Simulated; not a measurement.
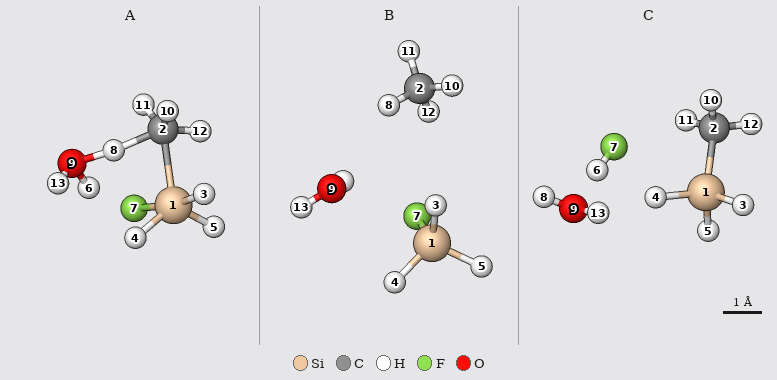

Three geometries of CH₉FOSi: a saddle point and the two minima that it joins, in shuffled order. The picture is a ball-and-stick view, seen face on. Sticks join atoms that are closer than about 1.2 times the sum of their covalent radii (a little more with hydrogen).

Stationary points at PBE0-D4/def2-TZVP, single-point energies with CCSD(T)/CBS, PBE-D4, B3LYP-D4, r2SCAN-D4 (def2-TZVPP where no basis is named). The energies are electronic, without zero-point or thermal terms, and both ends are the minima reached downhill from the saddle, with any fragments still in contact. CCSD(T)/CBS stands for a frozen-core estimate: MP2 correlation extrapolated from def2-TZVPP and def2-QZVPP, CCSD(T) minus MP2 from the smaller set.

> Which frame is the transition state, what reaction does it lead through, and what barrier is to be expected?

Frame A is the saddle point. Counted by bonded pieces, C holds CH₆Si + HF + H₂O and B holds CH₄ + H₂O + SiH₃F. From C over the saddle to B, bonds form: Si1–F7 (3.86 → 1.84 → 1.61 Å), C2–H8 (4.92 → 1.44 → 1.09 Å), H6–O9 (1.63 → 1.04 → 0.96 Å). Bonds break: Si1–C2 (1.86 → 2.06 → 4.16 Å), H6–F7 (0.95 → 1.42 → 2.28 Å), H8–O9 (0.96 → 1.21 → 2.71 Å). The saddle has one imaginary mode, 1083i cm⁻¹. With CCSD(T)/CBS the barrier is 47.7 kcal/mol from C and 72.2 kcal/mol from B, and B lies 24.5 kcal/mol below C.

```
      level  barrier from C (kcal/mol)  barrier from B (kcal/mol)  B less C (kcal/mol)
CCSD(T)/CBS                       47.7                       72.2                −24.5
     PBE-D4                       38.3                       58.1                −19.8
   B3LYP-D4                       46.7                       71.2                −24.5
  r2SCAN-D4                       39.2                       63.3                −24.0
```

Against CCSD(T)/CBS, B3LYP-D4 comes closest on the barrier from C (−1.0 kcal/mol) and PBE-D4 misses most (−9.4 kcal/mol).

Wall times with 13 atoms in the input, where recorded: PBE-D4/def2-TZVPP (3 runs), 1.1 to 1.2 s each; B3LYP-D4/def2-TZVPP (3 runs), 1.4 to 1.6 s each; r2SCAN-D4/def2-TZVPP (3 runs), 2 to 2.5 s each; PBE0-D4/def2-TZVP vibrational analysis (3 runs), 75 to 85 s each. They ran on 8 threads of Arm Neoverse V2. Launch command: `dft run in.yaml --threads 8 --pin off --events-out ev --progress --plain --max-ram 19148MiB`. This isn't a like-for-like benchmark. The hosts were shared, and the program was a development build.
